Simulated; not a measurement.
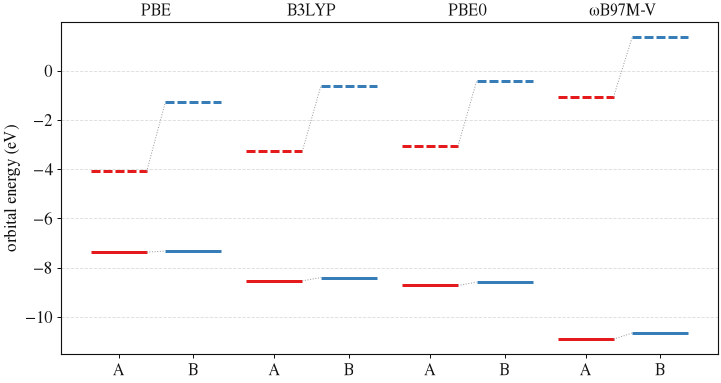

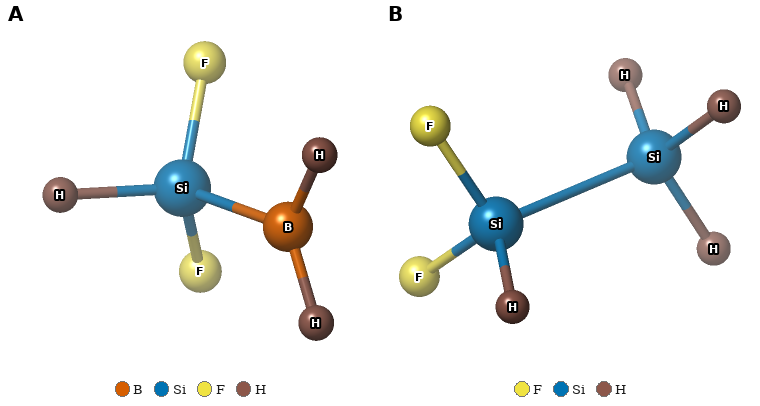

One change: A, BSiH₃F₂ (SMILES B[SiH](F)F), becomes B, Si₂H₄F₂ (SMILES F[SiH](F)[SiH3]). BH₂ on Si is replaced by SiH₃. HOMO (solid) and LUMO (dashed) computed in def2-TZVPP at PBE0-D4/def2-TZVP geometries, both minima by their frequencies, gas phase. Empty levels above zero depend strongly on the basis.

What does the change do to HOMO and LUMO?

Answer. PBE: the HOMO rises by 0.04 eV, the LUMO rises by 2.82 eV, and the separation goes from 3.28 to 6.05 eV. B3LYP: the HOMO rises by 0.14 eV, the LUMO rises by 2.68 eV, and the separation goes from 5.26 to 7.80 eV. PBE0: the HOMO rises by 0.13 eV, the LUMO rises by 2.64 eV, and the separation goes from 5.65 to 8.17 eV. ωB97M-V: the HOMO rises by 0.25 eV, the LUMO rises by 2.42 eV, and the separation goes from 9.84 to 12.02 eV.

Do the functionals agree on the effect?

Answer. They agree on the direction for both levels; the HOMO shift lies between 0.04 and 0.25 eV and the LUMO shift between 2.42 and 2.82 eV, while the separations themselves differ by up to 6.6 eV between functionals.
